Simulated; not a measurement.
## Run report: TaH₂Cl₃O₂F, geometry relaxation

- system: TaH₂Cl₃O₂F, multiplicity 2
- method: UKS PBE/def2-SVP

The input holds or restrains some coordinates. It belongs to a series of runs on one base structure; here: pulled along the bonds that form and break, towards end A.

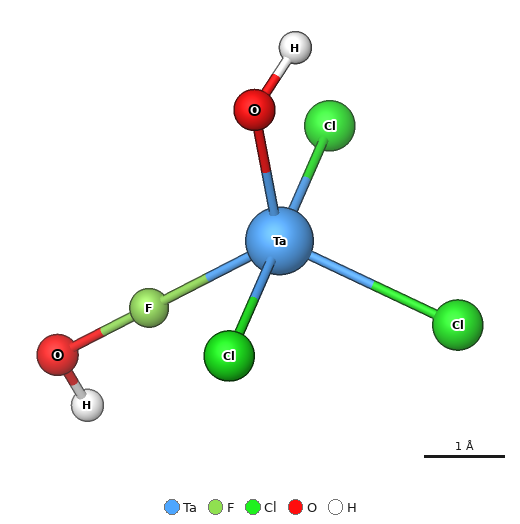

*The structure as given in the input (ball-and-stick view, seen at a tilt). Sticks mark near contacts.*

Bond lengths as drawn: Cl–Ta 2.47 Å, F–O 1.53 Å, F–Ta 2.18 Å, H–O 1.01 Å and O–Ta 2.02 Å.

**The input**
```yaml
crystal:
  periodic: [false, false, false]
  atoms:
    - { symbol: Ta, position_ang: [0.0, 0.0, 0.0] }
    - { symbol: F, position_ang: [2.18, 0.0, 0.0] }
    - { symbol: Cl, position_ang: [0.0, 0.0, 2.47] }
    - { symbol: Cl, position_ang: [0.0, 0.0, -2.47] }
    - { symbol: O, position_ang: [-1.01, 1.7493, 0.0] }
    - { symbol: H, position_ang: [-1.4859, 1.8638, 0.8834] }
    - { symbol: Cl, position_ang: [-1.235, -2.139, 0.0] }
    - { symbol: O, position_ang: [3.71, 0.0, 0.0] }
    - { symbol: H, position_ang: [4.0471, -0.9152, 0.2625] }
magnetization:
  spin_polarized: true
  initial_magnetization: 1
basis:
  gaussian: { orbitals: def2-SVP }
hamiltonian:
  xc: pbe
relax:
  f_tol: 0.15
  max_steps: 25
  restrain:
    - { distance: [1, 7], at: 2.43, k: 30.0 }
    - { distance: [0, 1], at: 1.93, k: 30.0 }
```

Machine: 4 threads of Arm Neoverse V2, 24 GiB of memory available, shared host.

Run as:
```bash
dft run input.yaml --threads 4 --pin off --max-ram 5120MiB --backend cpu --events-out ev --progress --plain --runs-dir out
```

**The program's output**
```
The last accepted step is kept in [file] (removed where the run ends without a failure and the disk answers)
Engine: dft, aarch64-unknown-linux-gnu
Functional definition: PBE
  parameter kappa = 0.804
  parameter beta = 0.06672455060314922
  exchange = pbe_x(kappa = kappa, mu = beta*pi^2/3)
  correlation = pbe_c(beta = beta)
1439 factors; their error is unknown
mean field evaluation 1: about -45912.9060 eV, gradient 5.8e1 eV
mean field evaluation 2: about -45410.8186 eV, gradient 2.5e2 eV
mean field evaluation 4: about -45838.5434 eV, gradient 1.0e2 eV
mean field evaluation 8: about -45927.3167 eV, gradient 2.9e0 eV
mean field evaluation 16: about -45927.2861 eV, gradient 8.1e-2 eV
mean field evaluation 32: about -45917.2147 eV, gradient 3.4e1 eV
mean field evaluation 64: about -45924.2338 eV, gradient 6.2e0 eV
mean field -45927.28613034 eV, -1687.7966346574 hartree, gradient 4.1e-5 eV, S^2 0.755018; 6 other end points of the search recorded, 0 dependent functions left out
the calculation of the forces begins
reference -45927.28619492 eV, -1687.7966370306 hartree; 46, 45 occupied and 92, 93 virtual orbitals, 1439 factors
relax step   1: F+E_penalty+E_count = -45927.28613034 eV  Δ(F+E_penalty+E_count) = +0.000e0 eV  max|allowed force component| = 7.666e0 eV/Å  E_restraint = 13.08750000 eV  max|allowed force component, restraints' pulls added| = 4.217e1 eV/Å  Δτ_max = 0.0000 Å  (176 SCF iters, accepted)
  distance F 1 - O 7 = 1.5300 Å
  distance Ta 0 - F 1 = 2.1800 Å
these checks for a lower state are left out or cut short: starts, cluster_reference, orbital_swaps, neighbouring_geometries, increment
1439 factors; their error is unknown
mean field -45929.49920785 eV, -1687.8779637558 hartree, gradient 2.4e-5 eV, S^2 0.753361; 0 other end points of the search recorded, 0 dependent functions left out
the calculation of the forces begins
reference -45929.49927223 eV, -1687.8779661216 hartree; 46, 45 occupied and 92, 93 virtual orbitals, 1439 factors
relax step   2: F+E_penalty+E_count = -45929.49920785 eV  Δ(F+E_penalty+E_count) = -2.213e0 eV  max|allowed force component| = 4.515e0 eV/Å  E_restraint = 4.67223797 eV  max|allowed force component, restraints' pulls added| = 2.301e1 eV/Å  Δτ_max = 0.1948 Å  (53 SCF iters, accepted)
  distance F 1 - O 7 = 1.8753 Å
  distance Ta 0 - F 1 = 1.9920 Å
these checks for a lower state are left out or cut short: starts, cluster_reference, orbital_swaps, neighbouring_geometries, increment
1439 factors; their error is unknown
mean field evaluation 96: about -45930.3178 eV, gradient 1.8e-5 eV
mean field -45930.31780287 eV, -1687.9080465680 hartree, gradient 2.3e-6 eV, S^2 0.751748; 0 other end points of the search recorded, 0 dependent functions left out
the calculation of the forces begins
reference -45930.31786673 eV, -1687.9080489145 hartree; 46, 45 occupied and 92, 93 virtual orbitals, 1439 factors
relax step   3: F+E_penalty+E_count = -45930.31780287 eV  Δ(F+E_penalty+E_count) = -8.186e-1 eV  max|allowed force component| = 1.889e0 eV/Å  E_restraint = 0.62095075 eV  max|allowed force component, restraints' pulls added| = 5.939e0 eV/Å  Δτ_max = 0.1900 Å  (78 SCF iters, accepted)
  distance F 1 - O 7 = 2.2485 Å
  distance Ta 0 - F 1 = 1.8381 Å
these checks for a lower state are left out or cut short: starts, cluster_reference, orbital_swaps, neighbouring_geometries, increment
1439 factors; their error is unknown
mean field -45930.44386798 eV, -1687.9126793752 hartree, gradient 4.6e-7 eV, S^2 0.751680; 0 other end points of the search recorded, 0 dependent functions left out
the calculation of the forces begins
reference -45930.44393178 eV, -1687.9126817200 hartree; 46, 45 occupied and 92, 93 virtual orbitals, 1439 factors
relax step   4: F+E_penalty+E_count = -45930.44386798 eV  Δ(F+E_penalty+E_count) = -1.261e-1 eV  max|allowed force component| = 1.949e0 eV/Å  E_restraint = 0.00695144 eV  max|allowed force component, restraints' pulls added| = 1.949e0 eV/Å  Δτ_max = 0.1949 Å  (116 SCF iters, accepted)
  distance F 1 - O 7 = 2.4314 Å
  distance Ta 0 - F 1 = 1.9085 Å
these checks for a lower state are left out or cut short: starts, cluster_reference, orbital_swaps, neighbouring_geometries, increment
1439 factors; their error is unknown
mean field evaluation 128: about -45930.5201 eV, gradient 8.8e-5 eV
mean field -45930.52012412 eV, -1687.9154817367 hartree, gradient 5.9e-7 eV, S^2 0.751641; 0 other end points of the search recorded, 0 dependent functions left out
the calculation of the forces begins
reference -45930.52018776 eV, -1687.9154840753 hartree; 46, 45 occupied and 92, 93 virtual orbitals, 1439 factors
relax step   5: F+E_penalty+E_count = -45930.52012412 eV  Δ(F+E_penalty+E_count) = -7.626e-2 eV  max|allowed force component| = 6.138e-1 eV/Å  E_restraint = 0.00695609 eV  max|allowed force component, restraints' pulls added| = 5.820e-1 eV/Å  Δτ_max = 0.1577 Å  (114 SCF iters, accepted)
  distance F 1 - O 7 = 2.4359 Å
  distance Ta 0 - F 1 = 1.9093 Å
these checks for a lower state are left out or cut short: starts, cluster_reference, orbital_swaps, neighbouring_geometries, increment
1439 factors; their error is unknown
mean field -45930.53918263 eV, -1687.9161821239 hartree, gradient 5.7e-7 eV, S^2 0.751661; 0 other end points of the search recorded, 0 dependent functions left out
the calculation of the forces begins
reference -45930.53924612 eV, -1687.9161844571 hartree; 46, 45 occupied and 92, 93 virtual orbitals, 1439 factors
relax step   6: F+E_penalty+E_count = -45930.53918263 eV  Δ(F+E_penalty+E_count) = -1.906e-2 eV  max|allowed force component| = 7.185e-1 eV/Å  E_restraint = 0.00762952 eV  max|allowed force component, restraints' pulls added| = 2.759e-1 eV/Å  Δτ_max = 0.1517 Å  (114 SCF iters, accepted)
  distance F 1 - O 7 = 2.4431 Å
  distance Ta 0 - F 1 = 1.9117 Å
these checks for a lower state are left out or cut short: starts, cluster_reference, orbital_swaps, neighbouring_geometries, increment
1439 factors; their error is unknown
mean field evaluation 160: about -45930.5557 eV, gradient 9.0e-3 eV
mean field -45930.55567892 eV, -1687.9167883514 hartree, gradient 2.4e-7 eV, S^2 0.751648; 0 other end points of the search recorded, 0 dependent functions left out
the calculation of the forces begins
reference -45930.55574244 eV, -1687.9167906857 hartree; 46, 45 occupied and 92, 93 virtual orbitals, 1439 factors
relax step   7: F+E_penalty+E_count = -45930.55567892 eV  Δ(F+E_penalty+E_count) = -1.650e-2 eV  max|allowed force component| = 7.064e-1 eV/Å  E_restraint = 0.00714297 eV  max|allowed force component, restraints' pulls added| = 1.723e-1 eV/Å  Δτ_max = 0.0753 Å  (111 SCF iters, accepted)
  distance F 1 - O 7 = 2.4400 Å
  distance Ta 0 - F 1 = 1.9106 Å
these checks for a lower state are left out or cut short: starts, cluster_reference, orbital_swaps, neighbouring_geometries, increment
1439 factors; their error is unknown
mean field -45930.56144269 eV, -1687.9170001661 hartree, gradient 3.2e-7 eV, S^2 0.751641; 0 other end points of the search recorded, 0 dependent functions left out
the calculation of the forces begins
reference -45930.56150621 eV, -1687.9170025003 hartree; 46, 45 occupied and 92, 93 virtual orbitals, 1439 factors
relax step   8: F+E_penalty+E_count = -45930.56144269 eV  Δ(F+E_penalty+E_count) = -5.764e-3 eV  max|allowed force component| = 7.139e-1 eV/Å  E_restraint = 0.00596783 eV  max|allowed force component, restraints' pulls added| = 1.099e-1 eV/Å  Δτ_max = 0.0442 Å  (100 SCF iters, accepted)
  distance F 1 - O 7 = 2.4392 Å
  distance Ta 0 - F 1 = 1.9123 Å
1439 factors; their error is unknown
mean field evaluation 192: about -45903.9390 eV, gradient 7.0e1 eV
mean field evaluation 224: about -45930.5614 eV, gradient 7.0e-5 eV
```

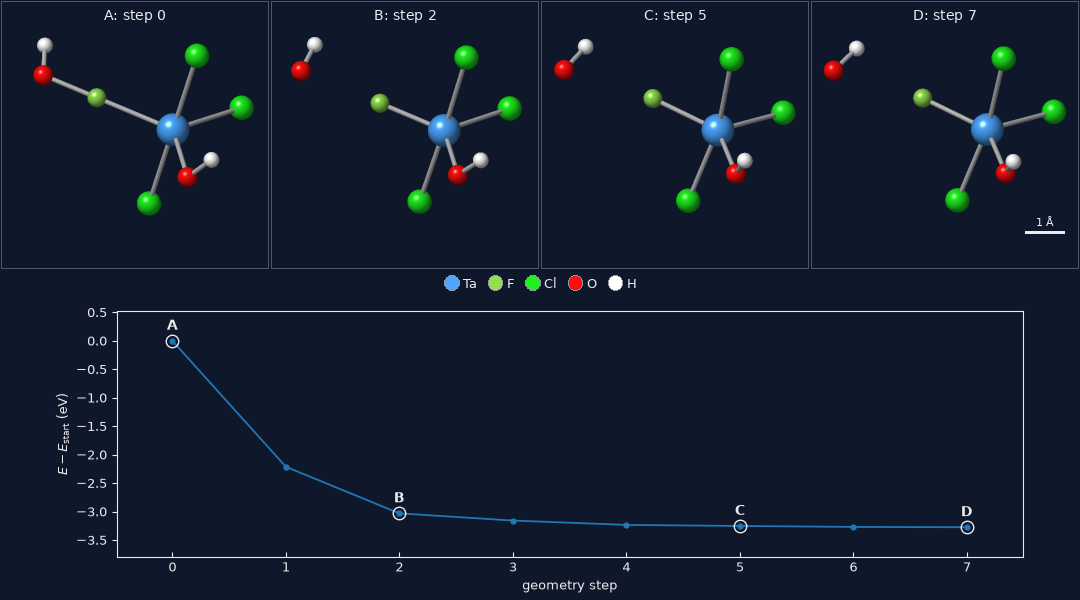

*Frames of the restrained relaxation (ball-and-stick view, seen at a tilt) above the curves, on which the letters mark them (the first geometry is step 0 here and step 1 in the log).*

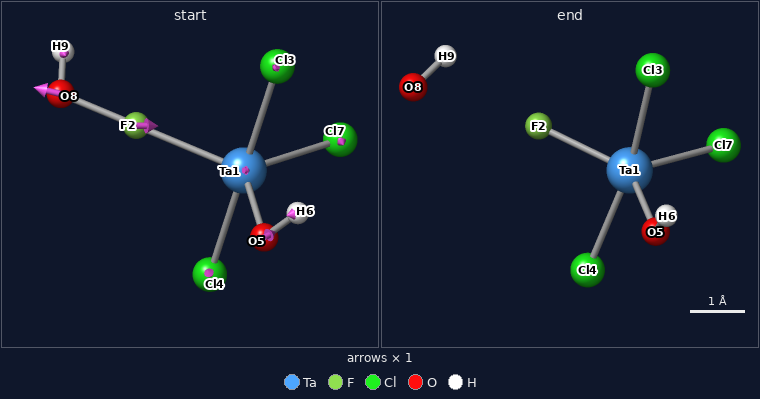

*Before (left) and after (right) the restrained relaxation, at one scale (ball-and-stick view, seen at a tilt). The pink arrows give the displacements, at true length.*

Over 7 geometry steps the energy falls by 3.275 eV. Largest force component: 7.7 eV/Å at the start, 0.71 eV/Å at the end. The atom that moves furthest after the best rigid fit is O8 (0.53 Å). By element the largest moves are O 0.53 Å, F 0.44 Å, H 0.23 Å, Cl 0.17 Å, Ta 0.14 Å. Among the contacts that change: F2–O8 1.530 → 2.439 Å, Ta1–F2 2.180 → 1.912 Å, Ta1–Cl7 2.470 → 2.298 Å, Ta1–Cl4 2.470 → 2.335 Å. Among the angles that change: Ta1–O5–H6 109.5° → 125.2°, Cl3–Ta1–Cl4 180.0° → 169.9°, F2–Ta1–O5 120.0° → 128.0°. (Atoms are counted from 1 in the order of the input.)

```
mean field -45930.56144269 eV, -1687.9170001661 hartree, gradient 3.2e-7 eV, S^2 0.751641; 6 other end points of the search recorded, 0 dependent functions left out
the calculation of the forces begins
reference -45930.56150621 eV, -1687.9170025003 hartree; 46, 45 occupied and 92, 93 virtual orbitals, 1439 factors
Total energy: -45930.56150621 eV, -1687.9170025003 hartree
Atom 0 at    -0.094201    -0.094869    -0.013005 Å, force     0.506877    -0.020612    -0.009591 eV/Å
Atom 1 at     1.811698    -0.248978     0.013120 Å, force    -0.713891    -0.014056     0.033771 eV/Å
Atom 2 at     0.058942    -0.000093     2.349637 Å, force    -0.001622     0.021412    -0.053333 eV/Å
Atom 3 at     0.053536     0.091251    -2.336041 Å, force    -0.016736    -0.025479    -0.021944 eV/Å
Atom 4 at    -1.138467     1.484965     0.036264 Å, force     0.081942    -0.079422     0.083834 eV/Å
Atom 5 at    -1.313754     2.019183     0.833808 Å, force    -0.038071     0.049314    -0.006763 eV/Å
Atom 6 at    -1.350283    -2.018747    -0.012869 Å, force    -0.006655     0.016888    -0.023245 eV/Å
Atom 7 at     4.223647     0.113443    -0.015382 Å, force     0.162788     0.000664     0.013771 eV/Å
Atom 8 at     3.955081    -0.787255     0.290369 Å, force     0.025368     0.051291    -0.016500 eV/Å
Dipole moment:    -0.459782    -0.012302     0.269425 e Å
```

**Trajectory as extended XYZ (Å, eV, eV/Å), 8 frames, from step=1 to step=8**
```
9
Properties=species:S:1:pos:R:3:forces:R:3 step=1 energy=-45927.28613
Ta    0.0000    0.0000    0.0000   -0.8931   0.3926  -0.4379
F     2.1800    0.0000    0.0000   -7.6665  -0.3535   0.0539
Cl    0.0000    0.0000    2.4700    0.1361   0.0387  -1.5885
Cl    0.0000    0.0000   -2.4700    0.1825   0.0604   1.8760
O    -1.0100    1.7493    0.0000    0.8497  -2.2879   1.1926
H    -1.4859    1.8638    0.8834    0.5149   0.0093  -1.0792
Cl   -1.2350   -2.1390    0.0000    1.0756   1.7571   0.0592
O     3.7100    0.0000    0.0000    6.7123  -0.2137   0.1019
H     4.0471   -0.9152    0.2625   -0.9115   0.5970  -0.1780
9
Properties=species:S:1:pos:R:3:forces:R:3 step=2 energy=-45929.49921
Ta   -0.0068   -0.0003   -0.0053    0.4381   0.1867  -0.3455
F     1.9852    0.0022   -0.0017   -4.5153  -0.0999   0.0501
Cl    0.0026    0.0007    2.4413    0.0016   0.0214  -1.2706
Cl    0.0035    0.0012   -2.4374    0.0498   0.0679   1.4682
O    -0.9949    1.7167    0.0111    0.5517  -1.9036   0.8082
H    -1.4806    1.8635    0.8732    0.4207   0.0629  -0.7325
Cl   -1.2161   -2.1083    0.0011    0.8060   1.5322   0.0528
O     3.8605    0.0101   -0.0021    2.5014  -0.0385   0.0277
H     4.0528   -0.9269    0.2657   -0.2539   0.1709  -0.0585
9
Properties=species:S:1:pos:R:3:forces:R:3 step=3 energy=-45930.31780
Ta   -0.0363   -0.0036   -0.0118   -1.8892  -0.1613  -0.2130
F     1.8018   -0.0010    0.0005    0.6856   0.0031   0.0373
Cl   -0.0021    0.0008    2.4123   -0.0523   0.0170  -0.8041
Cl    0.0004    0.0035   -2.4059   -0.0144   0.0698   0.8674
O    -0.9900    1.6769    0.0209    0.1667  -0.9356   0.5025
H    -1.4720    1.8676    0.8644    0.2312   0.1165  -0.4264
Cl   -1.2027   -2.0721    0.0024    0.4183   0.8523   0.0440
O     4.0501    0.0225   -0.0048    0.4930  -0.2913   0.0862
H     4.0570   -0.9357    0.2679   -0.0390   0.3295  -0.0939
9
Properties=species:S:1:pos:R:3:forces:R:3 step=4 energy=-45930.44387
Ta   -0.1111   -0.0660   -0.0333    0.8899   0.3017  -0.1121
F     1.7969   -0.0316   -0.0065   -0.7976  -0.1199   0.0733
Cl   -0.1145   -0.0389    2.3111    0.1121   0.0858   0.4267
Cl   -0.0652    0.0181   -2.3491   -0.0116  -0.0191  -0.3015
O    -1.0614    1.5782   -0.0076   -0.5702   0.6731   1.9485
H    -1.3097    1.9629    0.9152    0.4502  -0.6851  -1.8976
Cl   -1.2661   -2.0477    0.0232   -0.2207  -0.2771  -0.1284
O     4.2265    0.0612   -0.0162    0.1310  -0.4507   0.1601
H     4.1109   -0.8773    0.3092    0.0169   0.4913  -0.1691
9
Properties=species:S:1:pos:R:3:forces:R:3 step=5 energy=-45930.52012
Ta   -0.0637   -0.0359   -0.0227    0.0381  -0.3722  -0.0657
F     1.8417   -0.1540    0.0060   -0.6138   0.0518   0.0538
Cl   -0.0145    0.0189    2.3384    0.1380   0.0756   0.0937
Cl   -0.0136    0.0656   -2.3496    0.0856   0.0480  -0.0893
O    -1.1881    1.4884    0.0194    0.1115   0.2622   0.3932
H    -1.4120    1.9290    0.8704    0.0187  -0.0602  -0.3304
Cl   -1.3630   -1.9354    0.0026    0.0835  -0.0570  -0.0445
O     4.2685    0.0532   -0.0271    0.1697  -0.0428   0.0239
H     4.1510   -0.8708    0.3085   -0.0313   0.0945  -0.0346
9
Properties=species:S:1:pos:R:3:forces:R:3 step=6 energy=-45930.53918
Ta   -0.1141   -0.0894   -0.0160    0.6387   0.1242   0.0244
F     1.7941   -0.1849    0.0480   -0.7185  -0.0738  -0.1723
Cl    0.0950    0.0652    2.3480   -0.1936  -0.0746  -0.1168
Cl    0.0319    0.0799   -2.3440    0.0299   0.0198   0.0899
O    -1.1517    1.5018    0.0308    0.0706  -0.2495   0.0635
H    -1.3388    1.9821    0.8601   -0.0262   0.0784  -0.0120
Cl   -1.3358   -2.0443   -0.0628    0.0429   0.1277   0.1336
O     4.2216    0.0840   -0.0123    0.1156  -0.1956   0.0679
H     4.0041   -0.8355    0.2941    0.0405   0.2435  -0.0781
9
Properties=species:S:1:pos:R:3:forces:R:3 step=7 energy=-45930.55568
Ta   -0.1024   -0.0928   -0.0182    0.4982   0.0419  -0.0205
F     1.8046   -0.2091   -0.0045   -0.7064  -0.0402   0.1145
Cl    0.0346    0.0202    2.3482    0.0382  -0.0146  -0.0926
Cl    0.0525    0.0899   -2.3426   -0.0755  -0.0219   0.0119
O    -1.1461    1.4908    0.0379    0.1085  -0.1429   0.0225
H    -1.3000    2.0035    0.8540   -0.0575   0.0619  -0.0037
Cl   -1.3358   -2.0363   -0.0106    0.0198   0.0673  -0.0292
O     4.2252    0.0975   -0.0195    0.1426  -0.0725   0.0397
H     3.9735   -0.8049    0.3011    0.0320   0.1211  -0.0427
9
Properties=species:S:1:pos:R:3:forces:R:3 step=8 energy=-45930.56144
Ta   -0.0942   -0.0949   -0.0130    0.5069  -0.0206  -0.0096
F     1.8117   -0.2490    0.0131   -0.7139  -0.0141   0.0338
Cl    0.0589   -0.0001    2.3496   -0.0016   0.0214  -0.0533
Cl    0.0535    0.0913   -2.3360   -0.0167  -0.0255  -0.0219
O    -1.1385    1.4850    0.0363    0.0819  -0.0794   0.0838
H    -1.3138    2.0192    0.8338   -0.0381   0.0493  -0.0068
Cl   -1.3503   -2.0187   -0.0129   -0.0067   0.0169  -0.0232
O     4.2236    0.1134   -0.0154    0.1628   0.0007   0.0138
H     3.9551   -0.7873    0.2904    0.0254   0.0513  -0.0165
```

**Results in brief**

```tsv
quantity	value
outcome	converged under the restraints of the input
total energy	−45930.5615 eV
mean-field energy	−45930.5615 eV
⟨S²⟩	0.752
largest force (length of the vector) at the end, held atoms and coordinates included	0.715 eV/Å
wall time	80 s (CPU time 5.2 min)
peak memory	0.4 GiB
```
